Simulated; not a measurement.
Geometry relaxation, with input and output: CHFNOSn (part 1 of 2)

The run: geometry relaxation of CHFNOSn, multiplicity 2. Method and program: wB97X-V/def2-SVP, UKS, core potentials def2-SVP.

Figures and captions count atoms from 1; the log counts them from 0 in places.

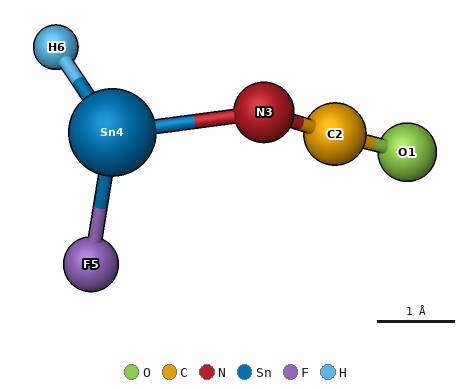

The starting structure (ball-and-stick view, seen at a tilt; atoms are numbered from 1 in the order of the input). Sticks mark near contacts. Bond lengths as drawn: C–N 1.20 Å, C–O 1.16 Å, F–Sn 1.91 Å, H–Sn 1.69 Å and N–Sn 2.00 Å.

### Results in brief

| quantity | value |
| --- | --- |
| outcome | converged |
| total energy | −482.514798 hartree |
| basis functions | 87 |
| largest force | 0.011 eV/Å |
| ⟨S²⟩ | 0.756 |
| SCF solution under orbital rotations | stable |
| dipole moment | 3.70 D |
| hardware | 1 thread of Arm Neoverse V1, 24 GiB of memory available, shared host |
| wall time | 7.4 min |
| peak memory | 0.4 GiB |

### Input
```yaml
crystal:
  periodic: [false, false, false]
  atoms:
    - {symbol: O, position_ang: [-0.221700, -2.869300, -0.931600]}
    - {symbol: C, position_ang: [-0.121500, -1.906800, -0.283800]}
    - {symbol: "N", position_ang: [-0.020900, -0.958200, 0.449400]}
    - {symbol: Sn, position_ang: [0.157400, 1.031600, 0.318500]}
    - {symbol: F, position_ang: [-0.877100, 1.510000, -1.220100]}
    - {symbol: H, position_ang: [1.763800, 1.428500, -0.043200]}
basis:
  gaussian: {orbitals: def2-SVP}
magnetization: {spin_polarized: true, initial_magnetization: 1}
relax: {}
hamiltonian: {xc: {name: wB97X-V}}
```

Launched with:
```bash
dft run run.yaml --threads 1 --pin off --max-ram 3480MiB --events-out events.jsonl --progress --plain --runs-dir runs
```

### Log
```
The last accepted step is kept in runs//last_step.txt (removed where the run ends without a failure and the disk answers)
Functional definition: wB97X-V
  name "wB97X-V"
  parameter omega = 0.3/bohr
  parameter cx = 0.167
  parameter cx1 = 0.603
  parameter cx2 = 1.194
  parameter css0 = 0.556
  parameter css1 = -0.257
  parameter cos0 = 1.219
  parameter cos1 = -1.850
  parameter b = 6.0
  parameter c = 0.01
  exchange = spin_sum(e_x_unif_sr(omega)*poly(b97_u_x, 1 - cx, cx1, cx2)) + cx*exact_x_sr(omega) + exact_x_lr(omega)
  correlation = spin_sum(e_c_pw_same_spin*poly(b97_u_same, css0, css1))
      + integral(e_c_pw_opposite_spin*poly(b97_u_opposite, cos0, cos1)) + vv10(b, c)
1028 factors; integrals over basis functions are off by at most 3.4e-4 eV
257 factors; integrals over basis functions are off by at most 8.0e-7 eV
mean field evaluation 1: about -13123.9855 eV, gradient 3.9e1 eV
mean field evaluation 2: about -13123.1089 eV, gradient 4.6e1 eV
mean field evaluation 4: about -13129.7197 eV, gradient 2.0e0 eV
mean field evaluation 8: about -13129.7799 eV, gradient 1.4e-1 eV
mean field evaluation 16: about -13129.7803 eV, gradient 2.7e-4 eV
mean field -13129.78025926 eV, -482.5105248430 hartree, gradient 3.4e-5 eV, S^2 0.754046; 0 other end points of the search recorded, 0 dependent functions left out
the calculation of the forces begins
reference -13129.78025817 eV, -482.5105248031 hartree; 27, 26 occupied and 60, 61 virtual orbitals, 1028 factors
relax step   1: F+E_penalty+E_count = -13129.78025926 eV  Δ(F+E_penalty+E_count) = +0.000e0 eV  max|allowed force component| = 8.561e-1 eV/Å  Δτ_max = 0.0000 Å  (33 SCF iters, accepted)
these checks for a lower state are left out or cut short: starts, cluster_reference, orbital_swaps, neighbouring_geometries, increment
1028 factors; integrals over basis functions are off by at most 3.5e-4 eV
257 factors; integrals over basis functions are off by at most 8.2e-7 eV
mean field -13129.82677351 eV, -482.5122342103 hartree, gradient 1.7e-5 eV, S^2 0.755676; 0 other end points of the search recorded, 0 dependent functions left out
[... from here on the field's lines of each further geometry are left out, up to the last ...]
relax step   2: F+E_penalty+E_count = -13129.82677351 eV  Δ(F+E_penalty+E_count) = -4.651e-2 eV  max|allowed force component| = 2.276e-1 eV/Å  Δτ_max = 0.0610 Å  (40 SCF iters, accepted)
relax step   3: F+E_penalty+E_count = -13129.83432887 eV  Δ(F+E_penalty+E_count) = -7.555e-3 eV  max|allowed force component| = 2.212e-1 eV/Å  Δτ_max = 0.0448 Å  (38 SCF iters, accepted)
relax step   4: F+E_penalty+E_count = -13129.83363263 eV  Δ(F+E_penalty+E_count) = +6.962e-4 eV  max|allowed force component| = 1.224e0 eV/Å  Δτ_max = 0.1813 Å  (43 SCF iters, rejected (line search))
relax step   5: F+E_penalty+E_count = -13129.84819886 eV  Δ(F+E_penalty+E_count) = -1.387e-2 eV  max|allowed force component| = 1.438e-1 eV/Å  Δτ_max = 0.0906 Å  (37 SCF iters, accepted)
relax step   6: F+E_penalty+E_count = -13129.86056679 eV  Δ(F+E_penalty+E_count) = -1.237e-2 eV  max|allowed force component| = 2.757e-1 eV/Å  Δτ_max = 0.1000 Å  (37 SCF iters, accepted)
relax step   7: F+E_penalty+E_count = -13129.87564595 eV  Δ(F+E_penalty+E_count) = -1.508e-2 eV  max|allowed force component| = 2.764e-1 eV/Å  Δτ_max = 0.1500 Å  (38 SCF iters, accepted)
relax step   8: F+E_penalty+E_count = -13129.87998559 eV  Δ(F+E_penalty+E_count) = -4.340e-3 eV  max|allowed force component| = 2.866e-1 eV/Å  Δτ_max = 0.0504 Å  (37 SCF iters, accepted)
relax step   9: F+E_penalty+E_count = -13129.86979878 eV  Δ(F+E_penalty+E_count) = +1.019e-2 eV  max|allowed force component| = 1.166e0 eV/Å  Δτ_max = 0.1777 Å  (42 SCF iters, rejected (line search))
relax step  10: F+E_penalty+E_count = -13129.88678119 eV  Δ(F+E_penalty+E_count) = -6.796e-3 eV  max|allowed force component| = 1.205e-1 eV/Å  Δτ_max = 0.0888 Å  (37 SCF iters, accepted)
relax step  11: F+E_penalty+E_count = -13129.89072356 eV  Δ(F+E_penalty+E_count) = -3.942e-3 eV  max|allowed force component| = 6.423e-2 eV/Å  Δτ_max = 0.0775 Å  (37 SCF iters, accepted)
relax step  12: F+E_penalty+E_count = -13129.89398286 eV  Δ(F+E_penalty+E_count) = -3.259e-3 eV  max|allowed force component| = 1.210e-1 eV/Å  Δτ_max = 0.0841 Å  (37 SCF iters, accepted)
relax step  13: F+E_penalty+E_count = -13129.87068447 eV  Δ(F+E_penalty+E_count) = +2.330e-2 eV  max|allowed force component| = 1.469e0 eV/Å  Δτ_max = 0.1952 Å  (42 SCF iters, rejected (line search))
relax step  14: F+E_penalty+E_count = -13129.89491762 eV  Δ(F+E_penalty+E_count) = -9.348e-4 eV  max|allowed force component| = 1.042e-1 eV/Å  Δτ_max = 0.0474 Å  (36 SCF iters, accepted)
relax step  15: F+E_penalty+E_count = -13129.89470920 eV  Δ(F+E_penalty+E_count) = +2.084e-4 eV  max|allowed force component| = 1.214e-1 eV/Å  Δτ_max = 0.0571 Å  (36 SCF iters, rejected (line search))
relax step  16: F+E_penalty+E_count = -13129.89542297 eV  Δ(F+E_penalty+E_count) = -5.054e-4 eV  max|allowed force component| = 2.169e-2 eV/Å  Δτ_max = 0.0280 Å  (37 SCF iters, accepted)
relax step  17: F+E_penalty+E_count = -13129.89566336 eV  Δ(F+E_penalty+E_count) = -2.404e-4 eV  max|allowed force component| = 1.221e-1 eV/Å  Δτ_max = 0.0319 Å  (37 SCF iters, accepted)
relax step  18: F+E_penalty+E_count = -13129.89535100 eV  Δ(F+E_penalty+E_count) = +3.124e-4 eV  max|allowed force component| = 1.521e-1 eV/Å  Δτ_max = 0.0607 Å  (37 SCF iters, rejected (line search))
relax step  19: F+E_penalty+E_count = -13129.89616046 eV  Δ(F+E_penalty+E_count) = -4.971e-4 eV  max|allowed force component| = 5.825e-2 eV/Å  Δτ_max = 0.0296 Å  (36 SCF iters, accepted)
relax step  20: F+E_penalty+E_count = -13129.89645252 eV  Δ(F+E_penalty+E_count) = -2.921e-4 eV  max|allowed force component| = 5.939e-2 eV/Å  Δτ_max = 0.0349 Å  (36 SCF iters, accepted)
relax step  21: F+E_penalty+E_count = -13129.89650787 eV  Δ(F+E_penalty+E_count) = -5.535e-5 eV  max|allowed force component| = 3.953e-2 eV/Å  Δτ_max = 0.0052 Å  (29 SCF iters, accepted)
relax step  22: F+E_penalty+E_count = -13129.89654038 eV  Δ(F+E_penalty+E_count) = -3.251e-5 eV  max|allowed force component| = 1.164e-2 eV/Å  Δτ_max = 0.0086 Å  (38 SCF iters, accepted)
the calculation of the forces begins
reference -13129.89654358 eV, -482.5147982129 hartree; 27, 26 occupied and 60, 61 virtual orbitals, 1028 factors
relax step  23: F+E_penalty+E_count = -13129.89654480 eV  Δ(F+E_penalty+E_count) = -4.420e-6 eV  max|allowed force component| = 7.399e-3 eV/Å  Δτ_max = 0.0007 Å  (26 SCF iters, accepted)
1028 factors; integrals over basis functions are off by at most 3.9e-4 eV
257 factors; integrals over basis functions are off by at most 1.2e-6 eV
mean field evaluation 192: about -13129.8965 eV, gradient 3.0e-4 eV
```

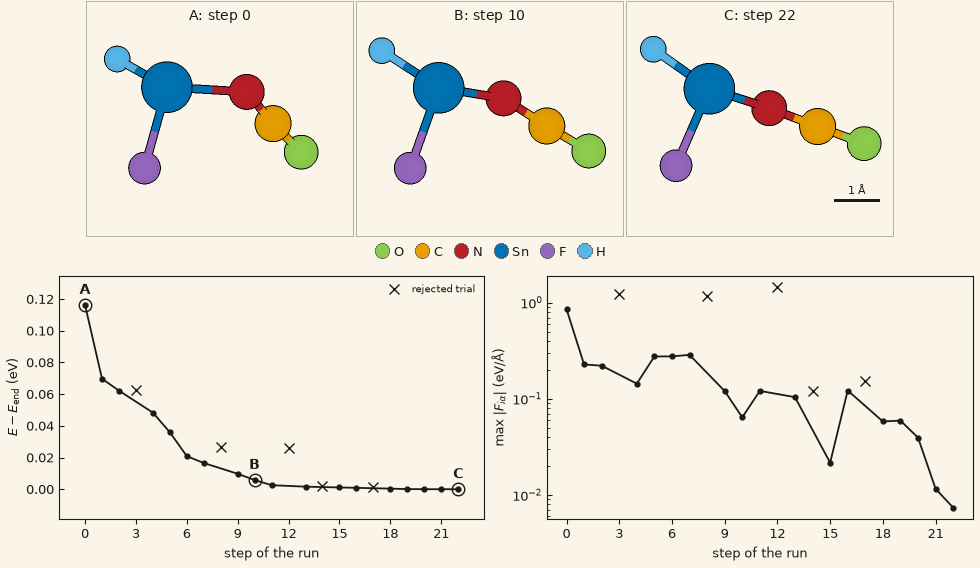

Frames of the relaxation (ball-and-stick view, seen at a tilt) above the curves, on which the letters mark them (the first geometry is step 0 here and step 1 in the log).

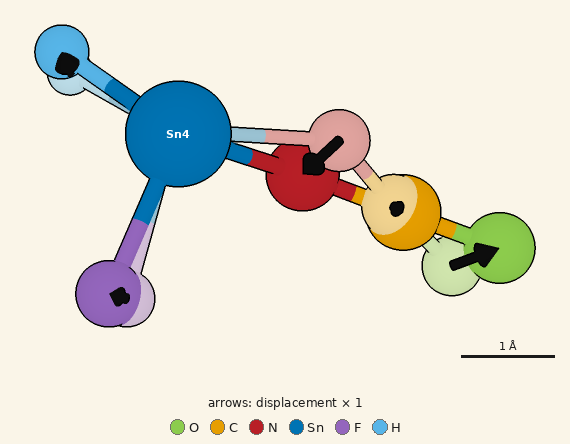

Start (faint) and end (solid) with the displacements as black arrows, at true length (ball-and-stick view, seen at a tilt). The two geometries are laid on each other by the best rigid fit. After 22 geometry steps the energy has fallen by 0.116 eV. The largest force component goes from 0.86 to 0.0074 eV/Å. The line search rejected the trial steps at points 3, 8, 12, 14, 17 (counted from 0) and went back. N3 moves most after the best rigid fit: 0.79 Å. Largest moves by element: N 0.79 Å, O 0.61 Å, H 0.40 Å, F 0.24 Å, C 0.18 Å, Sn 0.07 Å. Among the contacts that change: Sn4–H6 1.694 → 1.732 Å, N3–Sn4 2.002 → 2.030 Å, Sn4–F5 1.915 → 1.939 Å, O1–C2 1.165 → 1.170 Å. Among the angles that change: C2–N3–Sn4 138.7° → 149.1°, N3–Sn4–H6 109.3° → 105.8°. (Atoms are counted from 1 in the order of the input.)

```
mean field -13129.89654480 eV, -482.5147982578 hartree, gradient 2.4e-5 eV, S^2 0.755657; 1 other end points of the search recorded, 0 dependent functions left out
the calculation of the forces begins
reference -13129.89654358 eV, -482.5147982129 hartree; 27, 26 occupied and 60, 61 virtual orbitals, 1028 factors
Total energy: -13129.89654358 eV, -482.5147982129 hartree
Atom 0 at    -0.517905    -3.157859    -0.481230 Å, force    -0.003935     0.000995    -0.003742 eV/Å
Atom 1 at    -0.120141    -2.065135    -0.352682 Å, force     0.005865    -0.004962     0.007399 eV/Å
Atom 2 at     0.343332    -0.955874    -0.231815 Å, force    -0.002505     0.007098    -0.003163 eV/Å
Atom 3 at     0.093105     0.988936     0.292101 Å, force    -0.001118    -0.003136    -0.001947 eV/Å
Atom 4 at    -0.799321     1.745687    -1.254421 Å, force     0.000798    -0.000914     0.001152 eV/Å
Atom 5 at     1.680931     1.680046     0.317247 Å, force     0.000896     0.000918     0.000300 eV/Å
Dipole moment:     0.203438     0.417504     0.614938 e Å
```

### Trajectory as extended XYZ (Å, eV, eV/Å), 23 frames, from step=1 to step=23
```
6
Properties=species:S:1:pos:R:3:forces:R:3 step=1 energy=-13129.78026
O    -0.2217   -2.8693   -0.9316   -0.0225  -0.3739  -0.3099
C    -0.1215   -1.9068   -0.2838   -0.1477  -0.4866  -0.1161
N    -0.0209   -0.9582    0.4494    0.1424   0.1698   0.2926
Sn    0.1574    1.0316    0.3185   -0.1507   0.5380   0.8561
F    -0.8771    1.5100   -1.2201   -0.3460   0.0800  -0.5837
H     1.7638    1.4285   -0.0432    0.5246   0.0728  -0.1390
6
Properties=species:S:1:pos:R:3:forces:R:3 step=2 energy=-13129.82677
O    -0.2423   -2.8885   -0.9346    0.0267  -0.0251  -0.0549
C    -0.1229   -1.9190   -0.2929   -0.1159   0.0859   0.2276
N     0.0007   -0.9575    0.4352    0.0928  -0.0179  -0.1947
Sn    0.1343    1.0732    0.3567    0.1380  -0.0529  -0.0763
F    -0.8896    1.4890   -1.2383    0.0031   0.0021   0.0193
H     1.7998    1.4386   -0.0370   -0.1448   0.0079   0.0790
```
